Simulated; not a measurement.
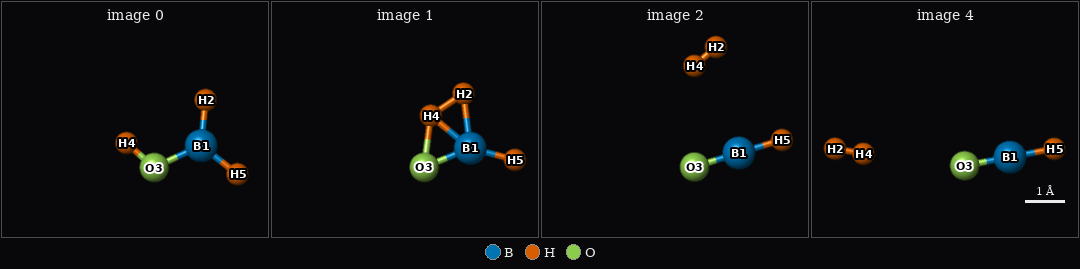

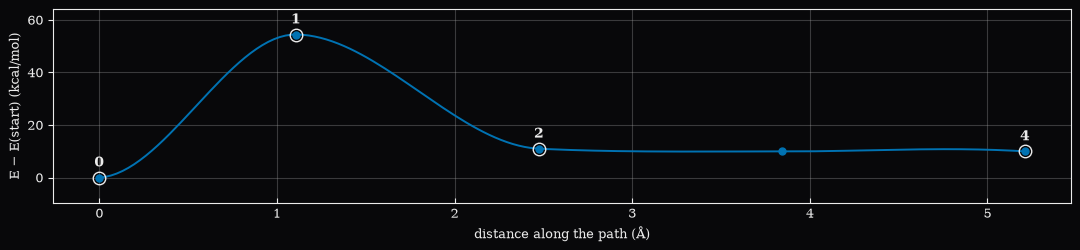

A search for the minimum-energy path of BH3O by the nudged elastic band. Images are numbered from 0 (start) to 4 (end). The picture is a ball-and-stick view, seen face on.

Theory: RKS BLYP-D4/pcseg-2.

The input:
```yaml
crystal:
  periodic: [false, false, false]
  atoms:
    - {symbol: B, position_ang: [0.150213, 0.391577, -0.036783]}
    - {symbol: H, position_ang: [0.380966, 0.567554, 1.129520]}
    - {symbol: O, position_ang: [-0.371640, -0.774883, -0.465128]}
    - {symbol: H, position_ang: [-0.525164, -1.408133, 0.240713]}
    - {symbol: H, position_ang: [0.365625, 1.223884, -0.868323]}
basis:
  gaussian: {orbitals: pcseg-2}
hamiltonian: {xc: {name: BLYP}, dispersion: d4}
neb:
  images: 3
  climbing: true
  max_iterations: 60
  initial_path: linear
  final_atoms:
    - {symbol: B, position_ang: [0.006026, 0.565993, -1.576448]}
    - {symbol: H, position_ang: [0.011024, -0.921983, 2.718458]}
    - {symbol: O, position_ang: [-0.101125, -0.059407, -0.560220]}
    - {symbol: H, position_ang: [-0.026997, -0.763091, 1.989128]}
    - {symbol: H, position_ang: [0.111072, 1.178488, -2.570918]}
```

Launched with:
```bash
dft run in.yaml --threads 2 --pin off --events-out ev --progress --plain --max-ram 4352MiB
```

Q: Read off the barrier and say what moves.

A: Breaking: B1–H2 (1.20 → 1.44 at the top → 4.55 Å), O3–H4 (0.96 → 1.36 at the top → 2.65 Å). Forming: H2–H4 (2.35 → 1.03 at the top → 0.75 Å). The energy climbs by 54.5 kcal/mol to image 1 and then falls by 44.5 kcal/mol, so the end point sits at +10.0 kcal/mol. The band converged in 22 iterations. The largest component of the band force went from 13 to 0.03 eV/Å. The climbing image converged on the top of the path. Its curvatures weren't checked. The largest force component is 0.50 eV/Å at the start and 0.70 eV/Å at the end; unless such forces sit on atoms held in place, that end is no minimum, and the barrier measured from it can be far off.

Cost: 58 s on 2 threads of Arm Neoverse V2, on a shared host.
